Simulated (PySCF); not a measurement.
# F2O2S, SMILES `O=S(=O)(F)F`: electronic structure

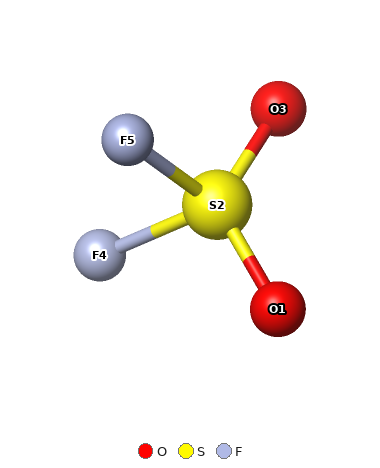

The molecule, with its atoms numbered as below. No frequency check shows the geometry to be a minimum.

Cartesian coordinates (Å):

```
O1       0.8356   -1.2406   -0.0468
S2       0.1881    0.0000    0.0000
O3       0.8357    1.2405    0.0468
F4      -0.9100    0.0445   -1.1604
F5      -0.9100   -0.0444    1.1605
```

## 1. Bonding charge

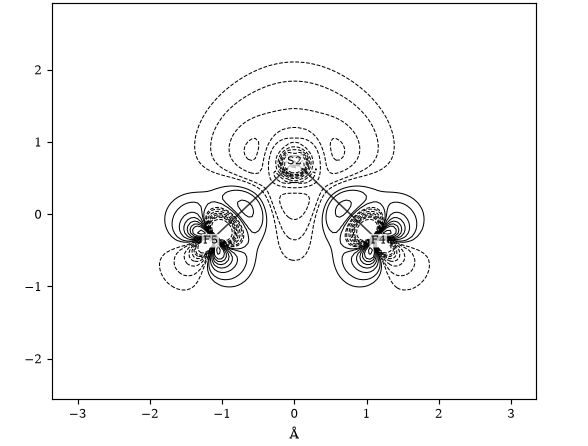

Deformation density (molecule less spherical, spin-averaged free atoms) in the plane of S2, F4 and F5; contours at ±0.05 to ±0.8 e/Å³; solid lines: gain, dashed lines: loss.

Computed with PySCF, BP86/cc-pVTZ, geometry: GFN2-xTB.

Question: How much density has each bond in this plane gained at its critical point, relative to the free atoms?

Answer: S2–F4 and S2–F5: −0.02 e/Å³ at the bond critical point (bond length 1.60 Å, Mayer order 1.1); up to 0.6 Å beside the axis the gain reaches +0.23 e/Å³. In all, 1.2 electrons gather in the regions of gain relative to the promolecule. A small or negative value marks a very polar bond, one between electron-rich atoms, whose free-atom densities already overlap strongly, a long bond to a heavier atom, or a closed-shell contact such as a hydrogen bond.

Question: Where do the Hirshfeld charges lie?

Answer: The highest Hirshfeld charge is on S2 (+0.57 e), the lowest on O1 and O3 (−0.21 e).

## 2. Bond critical points

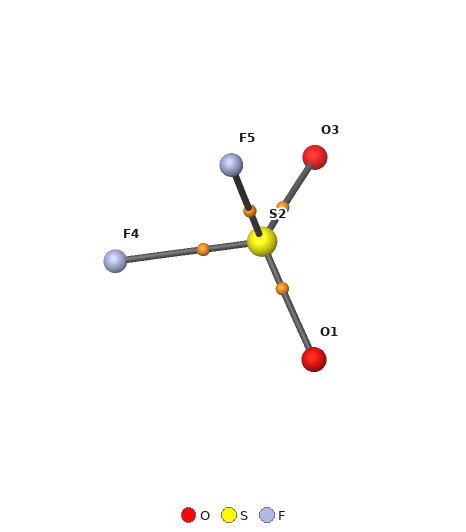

Molecular graph of the electron density (QTAIM): bond paths, bond critical points (orange), ring points (yellow, if any); weak paths are dashed.

Question: How many critical points of each kind are there, and does the count close?

Answer: 5 nuclei, 4 bond, 0 ring and 0 cage critical points: 5 − 4 + 0 − 0 = 1, as the Poincaré–Hopf relation requires.

Question: What does the calculation give at each kind of bond critical point?

Answer:
| bond | length (Å) | ρ (a.u.) | ∇²ρ (a.u.) | ε | H (a.u.) |
| --- | --- | --- | --- | --- | --- |
| S2–O3 (2 alike) | 1.400 | 0.330 | +1.34 | 0.05 | −0.429 |
| S2–F4 (2 alike) | 1.598 | 0.213 | −0.02 | 0.01 | −0.260 |

Question: What kind of interaction is S2–O3?

Answer: Polar or intermediate (positive Laplacian, negative energy density H): ρ = 0.330, ∇²ρ = +1.34, H = −0.429 a.u.

## 3. Local ionisation energy

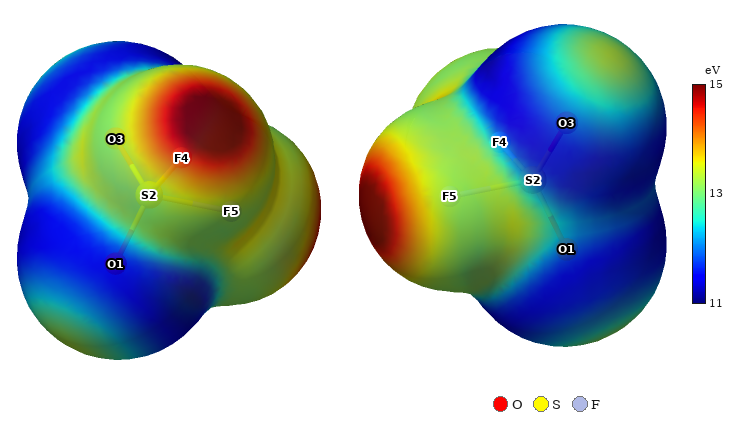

Average local ionisation energy on the surface of electron density 0.001 a.u. (back view left, front view right).

Question: Where are the most loosely bound electrons on this surface?

Answer: The lowest value is 11.2 eV, 1.8 Å from O3, and at like points elsewhere. Further minima include 11.3 eV, 1.8 Å from O3, and at like points elsewhere. For comparison, the highest occupied orbital lies at −9.1 eV.

## 4. Excited states

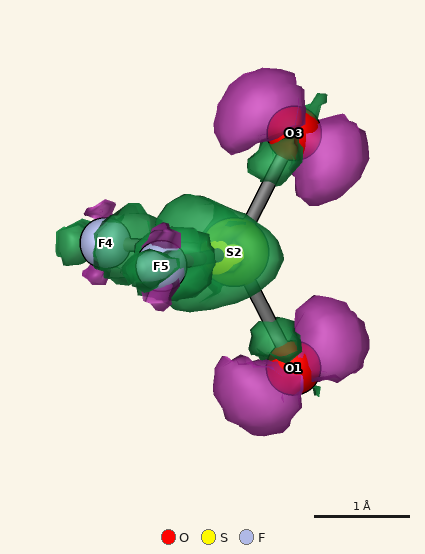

Unrelaxed difference density of T₁ less the ground state (TDA triplet states), ±0.1 e/Å³; green: gain, purple: loss.

Level of theory: B3LYP/6-31G* (PySCF), at a geometry from GFN2-xTB. Without diffuse functions Rydberg states are missing, so the states' numbers hold for this basis only.

Question: How does the charge move on excitation?

Answer: 0.74 e is displaced in all, of which about 0.5 e passes between atoms: O1 and O3 (0.25 e each) lose electrons and S2 (0.25 e) and F4 and F5 (0.12 e each) gain them. The state: 7.31 eV (170 nm), spin-forbidden from the singlet ground state; the leading pair carries 98 %; hole on O1 and O3 (39 % each), S2 (11 %) and F4 and F5 (6 % each), electron on S2 (36 %), F4 and F5 (18 % each) and O1 and O3 (14 % each); their centroids lie 0.6 Å apart.

## 5. Localised orbitals

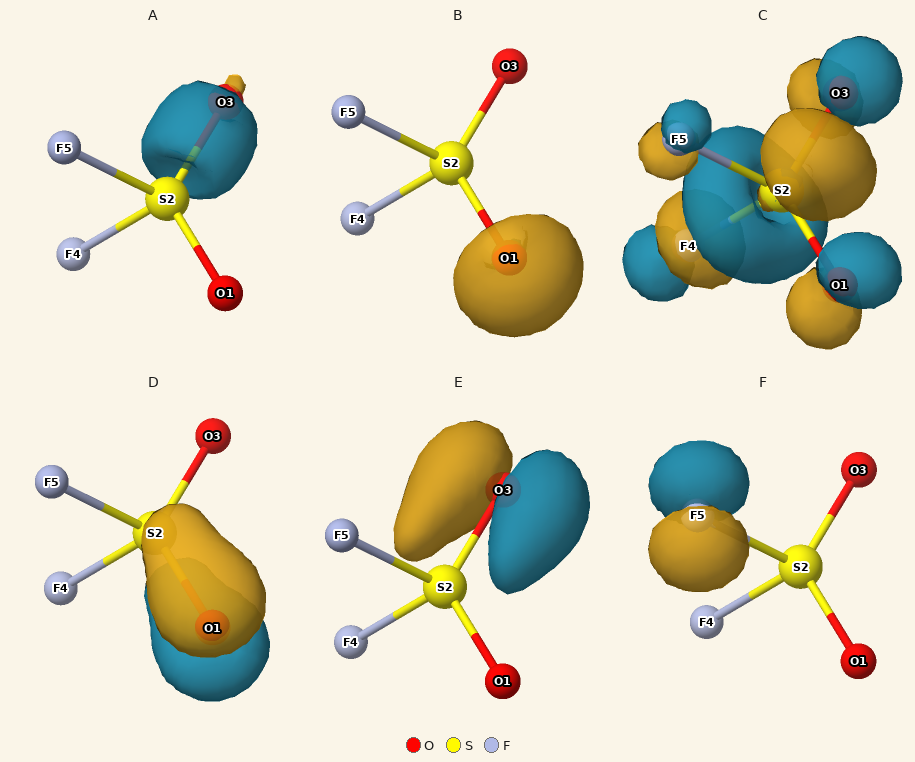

Intrinsic bond orbitals (IBO), occupied and valence-virtual; each surface holds about 70 % of the orbital's density. Energies are diagonal elements of the Fock matrix.

PySCF calculation, TPSS/def2-SVP, gas phase; geometry: GFN2-xTB.

Question: Identify each orbital.

Answer: By panel:
- A: σ bond O3–S2 (O3 61 %, S2 38 %; −25.5 eV)
- B: lone pair on O1 (sp0.4-type) (O1 99 %; −17.0 eV)
- C: antibonding multicentre orbital mainly over S2, F4, O1 and O3 (S2 54 %, F4 20 %, O1 11 %; 0.3 eV)
- D: lone pair on O1, partly donated to S2 (O1 84 %, S2 14 %; −10.8 eV)
- E: lone pair on O3, partly donated to S2 (O3 87 %, S2 10 %; −10.5 eV)
- F: lone pair on F5 (p-type) (F5 98 %; −11.8 eV)

Run times: 3 timed runs behind this (inputs of 5 atoms) took 14 to 29 s of wall time each, on one thread of Intel Xeon Platinum 8259CL (Skylake/Cascade Lake). The hosts were shared with other jobs.
